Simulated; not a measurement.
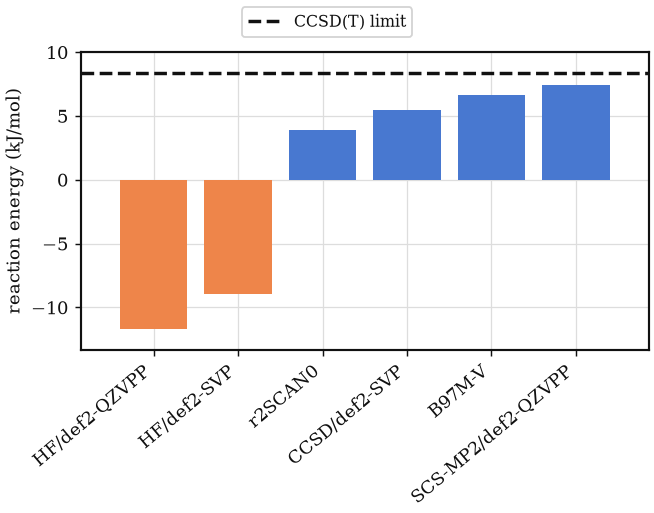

Electronic reaction energy of C₂H₇NOSi (CN(C)[Si]O) [singlet] + NH₃ (N) → SiNH₃O (N[Si]O) [singlet] + C₂H₇N (CNC) (SMILES in brackets) at several levels (functionals in def2-TZVPP unless a basis is named), isolated molecules at PBE0-D4 triple-zeta geometries, minima by their frequencies, no zero-point or thermal terms. The line is frozen-core CCSD(T) at the basis limit (MP2 extrapolated from triple and quadruple zeta, plus CCSD(T) less MP2 in a smaller set). No dispersion term is added to r2SCAN0. The distance of HF/def2-SVP, CCSD/def2-SVP and SCS-MP2/def2-QZVPP to the limit includes basis error.

> What do zero-point energy and temperature add?

Zero-point change 3.9 kJ/mol; at 298.15 K and 1 bar the CCSD(T) limit plus thermal terms gives an enthalpy of reaction of 9.1 and a free energy of 5.7 kJ/mol (harmonic PBE0-D4 modes, ideal gas).

> Give the values.

```csv
level,kJ/mol,less CCSD(T) limit
HF/def2-QZVPP,−11.7,−20.1
HF/def2-SVP,−9.0,−17.4
r2SCAN0,3.9,−4.5
CCSD/def2-SVP,5.4,−3.0
B97M-V,6.6,−1.8
SCS-MP2/def2-QZVPP,7.4,−1.0
CCSD(T) limit,8.4,0.0
```

Known limits of this run: one conformer of each flexible molecule.
